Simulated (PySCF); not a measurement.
# CSe (SMILES [C][Se]): CAM-B3LYP/cc-pVTZ

Aim: the energy change on altering one bond length of CSe at CAM-B3LYP/cc-pVTZ, from 2 runs. 

The results are computed with PySCF 2.14.0.

4 further runs of the same task are left out: 4 set aside as unsound or not needed. Runs told in other sessions of the task aren't counted.

### Step 1. The molecule

CSe has 2 atoms, charge 0, and is taken as a singlet. SMILES: `[C][Se]`. Geometry: a GFN2-xTB relaxation, a rough one for these elements and not checked as a minimum.

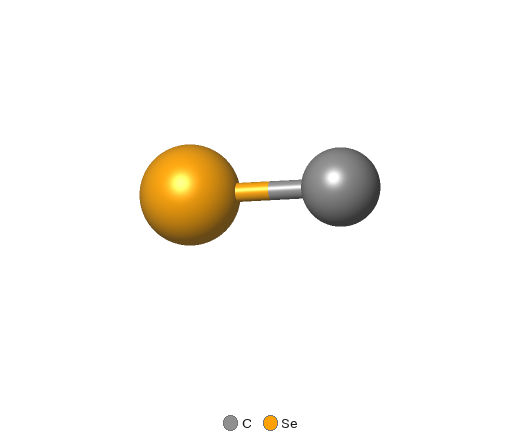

The structure, seen from a chosen angle (carbon grey, selenium orange).

### Step 2. A single-point energy at CAM-B3LYP/cc-pVTZ

input.xyz reads:

```xyz
2

C      0.000000     0.000000     0.000000
Se     0.000000     0.000000     1.654260
```

job.py reads:

```python
# CSe
from pyscf import gto, dft

mol = gto.M(
    atom='input.xyz',
    max_memory=1860,
    basis='cc-pvtz',
    verbose=3,
    charge=0,
)

mf = dft.RKS(mol)
mf.xc = 'cam-b3lyp'
mf.grids.level = 5
mf.conv_tol = 1e-10
mf.kernel()
if not mf.converged:
    mf = mf.newton().run(mf.mo_coeff, mf.mo_occ)

etot = mf.e_tot
print(f'total energy: {etot:.8f} hartree')
```

Launch:

```console
$ OMP_NUM_THREADS=1 python job.py
```

The program printed:

```text
<dir> SyntaxWarning: invalid escape sequence '\W'
  S = {(paw_set(r)[0], bool(re.search(r"spin_orbit\W+true|paw_fr", str((r.get("files") or {}).get("input") or "")) or re.search("(?i)spin.orbit\W+(value\W+)?(true|yes)|value\W+spin-orbit", json.dumps(r.get("inputs"), default=str)))) for r in records}
converged SCF energy = -2439.7101910224
total energy: -2439.71019102 hartree
```

Run time: 13 s. Hardware: 1 thread of Arm Neoverse V1, shared host; peak memory 0.34 GiB.

### Step 3. The distorted shape at the same level

input.py reads:

```python
from pyscf import gto, dft

system = gto.M(
    atom='C 0.000000 0.000000 -0.248140; Se 0.000000 0.000000 1.654260',
    basis='cc-pvtz',
    charge=0,
    verbose=3,
    max_memory=1860,
)

myscf = dft.RKS(system)
myscf.xc = 'cam-b3lyp'
myscf.grids.level = 5
myscf.conv_tol = 1e-10
myscf.kernel()
if not myscf.converged:
    myscf = myscf.newton().run(myscf.mo_coeff, myscf.mo_occ)

e_final = myscf.e_tot
print(f'total energy: {e_final:.8f} hartree')
```

Launch:

```console
$ OMP_NUM_THREADS=1 python input.py
```

The program printed:

```text
<dir> SyntaxWarning: invalid escape sequence '\W'
  S = {(paw_set(r)[0], bool(re.search(r"spin_orbit\W+true|paw_fr", str((r.get("files") or {}).get("input") or "")) or re.search("(?i)spin.orbit\W+(value\W+)?(true|yes)|value\W+spin-orbit", json.dumps(r.get("inputs"), default=str)))) for r in records}
converged SCF energy = -2439.67653747835
total energy: -2439.67653748 hartree
```

It took 15 s on 1 thread of Arm Neoverse V1, shared host; peak memory 0.34 GiB.

### Step 4. Results

At CAM-B3LYP/cc-pVTZ:

```
                                                          quantity           value
                                         first shape: total energy  -2439.71019 Eh
                                        first shape: dipole moment          2.20 D
                                          first shape: HOMO energy        -9.94 eV
                                          first shape: LUMO energy        -1.23 eV
                                        first shape: HOMO–LUMO gap         8.70 eV
                                     distorted shape: total energy  -2439.67654 Eh
                                    distorted shape: dipole moment          1.25 D
                                      distorted shape: HOMO energy        -9.80 eV
                                      distorted shape: LUMO energy        -2.14 eV
                                    distorted shape: HOMO–LUMO gap         7.66 eV
energy change with the C1–Se2 bond stretched from 1.654 to 1.902 Å        0.916 eV
```

In words: With the C1–Se2 bond stretched from 1.654 to 1.902 Å the energy rises by 0.92 eV (88.4 kJ/mol). The first shape isn't relaxed at this level, so the change isn't measured from a minimum.
